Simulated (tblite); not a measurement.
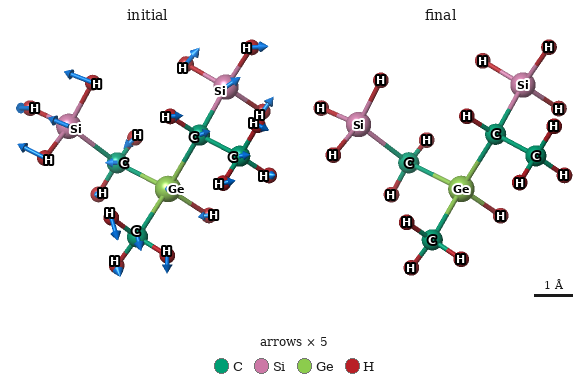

The structure of C4H16GeSi2 before (left) and after (right) a relaxation, at one scale. The blue arrows give the displacements, magnified 5 times.

Style: ball-and-stick. Shown at a tilt.

All numbers below come from GFN2-xTB geometry optimisation, gas phase in tblite 0.8.0. 

**What changed between the two?**

An H atom moves most after the best rigid fit: 0.18 Å. Largest moves by element: H 0.18 Å, Si 0.14 Å, C 0.09 Å, Ge 0.02 Å. Near-neighbour distances that change, for instance: C–Ge 1.929 → 1.983 Å, C–Ge 1.954 → 1.997 Å, C–H 1.122 → 1.090 Å, C–Si 1.873 → 1.894 Å. Bond angles that change, for instance: Ge–C–Si 110.2° → 113.8°, H–C–H 109.4° → 106.7°, Ge–C–H 109.1° → 111.5°. After 61 geometry steps the energy has fallen by 17.6 kJ/mol. Cost: 0.63 s on 1 thread of Arm Neoverse V1, on a shared host.
